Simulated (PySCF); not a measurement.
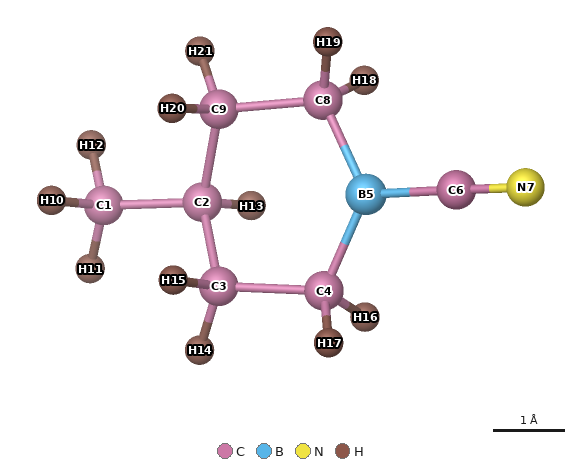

This is the input geometry for a relaxation of C₇H₁₂BN. The picture is a ball-and-stick view, seen at a tilt.

The start comes from GFN2-xTB. Its atoms were then displaced at random by about 0.01 Å.

Theory: PySCF 2.14.0, density-fitted response routines, PBE0-D3(BJ)/def2-SVP geometry optimisation, gas phase.

```xyz
21

C    -2.5460    0.1529    0.0961
C    -1.0779    0.2102   -0.2221
C    -0.5334   -1.2078   -0.3405
C     0.9857   -1.2107   -0.7844
B     1.8355   -0.1087   -0.1189
C     3.3500   -0.1929   -0.1825
N     4.5093   -0.2728   -0.2352
C     1.1782    1.1767    0.5138
C    -0.3211    0.9940    0.8841
H    -2.7458   -0.3259    1.0512
H    -3.1180   -0.3596   -0.6753
H    -2.9635    1.1876    0.1648
H    -0.9554    0.7348   -1.1893
H    -1.1352   -1.7803   -1.0280
H    -0.5971   -1.7026    0.6438
H     0.9894   -0.9941   -1.8514
H     1.3691   -2.2071   -0.6722
H     1.2418    1.9650   -0.2348
H     1.6969    1.5497    1.3917
H    -0.4284    0.4488    1.8121
H    -0.8054    1.9651    1.0003
```

Q: Predict the outcome.

A: After 4 geometry steps the energy has fallen by 21.5 kJ/mol. The largest move after the best rigid fit is that of H18, 0.086 Å. Largest moves by element: H 0.086 Å, C 0.043 Å, B 0.028 Å, N 0.025 Å. Some distances before and after: C3–C4 1.583 → 1.528 Å, B5–C6 1.518 → 1.552 Å, C4–H17 1.074 → 1.102 Å, C8–C9 1.555 → 1.528 Å. Bond angles that change, for instance: C9–C8–H19 108.0° → 112.7°, B5–C8–H18 106.9° → 102.2°, B5–C4–H16 106.2° → 102.1°. Cost: 54 s on 1 thread of Intel(R) Xeon(R) 6975P-C (shared host).

The structure at the end:

```xyz
21

C    -2.5834    0.1634    0.1139
C    -1.0962    0.2087   -0.2059
C    -0.5178   -1.2009   -0.3497
C     0.9506   -1.2110   -0.7714
B     1.8238   -0.1090   -0.0936
C     3.3707   -0.2028   -0.1705
N     4.5282   -0.2772   -0.2200
C     1.1601    1.1588    0.5307
C    -0.3270    1.0074    0.8487
H    -2.7610   -0.3516    1.0727
H    -3.1460   -0.3774   -0.6628
H    -3.0094    1.1752    0.1963
H    -0.9694    0.7254   -1.1782
H    -1.1273   -1.7811   -1.0618
H    -0.6219   -1.7162    0.6227
H     1.0397   -0.9498   -1.8498
H     1.4079   -2.2116   -0.7067
H     1.3062    1.9194   -0.2685
H     1.7381    1.5600    1.3794
H    -0.4417    0.4952    1.8211
H    -0.7954    1.9974    0.9763
```

After the run, drawn alike:

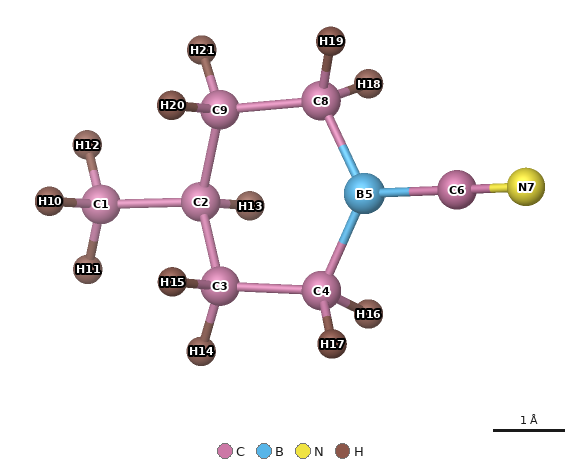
